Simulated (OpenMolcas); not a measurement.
**CH4F2Si (SMILES C[SiH](F)F): the HOMO–LUMO gap, rung by rung**

CH4F2Si has 8 atoms, charge 0, and is taken as a singlet. SMILES: `C[SiH](F)F`. The coordinates come from a PBE0-D4/def2-TZVP relaxation.

```xyz
8

C    -0.3871    0.8817   -0.1747
Si    0.3293   -0.7752    0.1806
F     1.9163   -0.6783    0.2267
F    -0.0354   -1.7839   -0.9940
H    -0.0134    1.2690   -1.1254
H    -0.1227    1.5910    0.6133
H    -1.4768    0.8244   -0.2314
H    -0.1181   -1.3857    1.4490
```

Each level gives the HOMO–LUMO gap (eV). The values are calculated.

| level | kind | program | value (eV) | CPU time |
| --- | --- | --- | --- | --- |
| HF/cc-pVDZ | Hartree–Fock | OpenMolcas | 17.74 | 9.8 s |
| SVWN5/cc-pVDZ | LDA | OpenMolcas | 8.20 | 30 s |
| BLYP/cc-pVDZ | GGA | OpenMolcas | 8.41 | 40 s |
| PBE/cc-pVDZ | GGA | OpenMolcas | 8.37 | 40 s |
| M06-L/cc-pVDZ | meta-GGA | OpenMolcas | 9.34 | 48 s |
| B3LYP/cc-pVDZ | global hybrid | OpenMolcas | 10.38 | 37 s |
| BHLYP/cc-pVDZ | global hybrid | OpenMolcas | 13.25 | 35 s |
| M06-2X/cc-pVDZ | hybrid meta-GGA | OpenMolcas | 13.04 | 47 s |

The values span 8.20 to 17.74 eV. Orbital gaps aren't excitation energies; they tend to grow with the share of exact exchange. CPU times are rough (shared hosts).

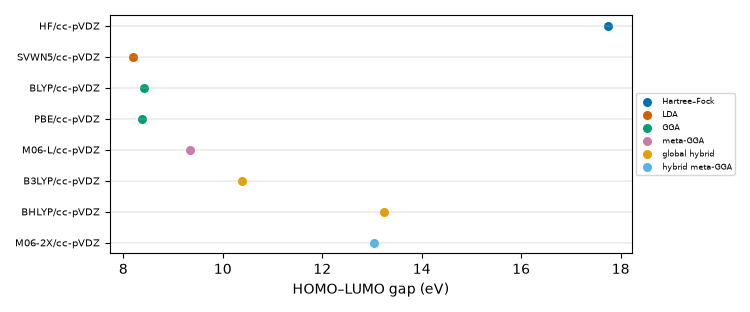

The values of the table, level by level.

Hardware for the timed runs behind this: one thread of Intel Xeon Platinum 8259CL (Skylake/Cascade Lake). The machines were shared with other jobs.
